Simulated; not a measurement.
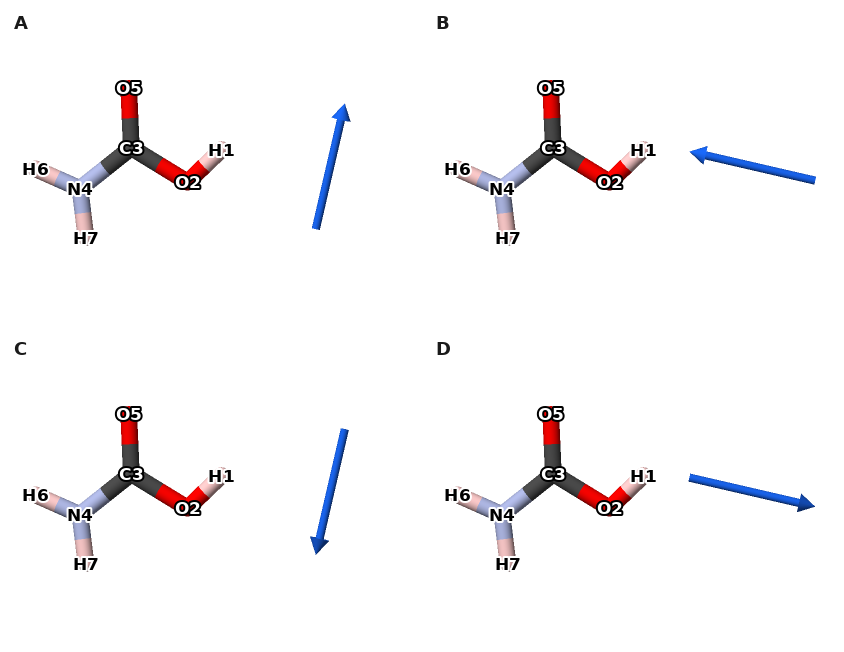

The same molecule four times, each with an arrow. The computed geometry is a stationary point of PBE0-D4/def2-TZVP, a saddle point of order 1. Properties computed with RKS PBE0-D4/def2-TZVP.

Which arrow points along the dipole moment, from the negative to the positive end?

C. The dipole moment is 2.55 D; it points from the side of O5 to the side of H7 (the outermost atoms at the two ends).

Timing: the PBE0-D4/def2-TZVP vibrational analysis behind this (7 atoms in its input) took 35 s on 4 threads of Arm Neoverse V1. The host was shared, so the time is rough. The program was a development build.
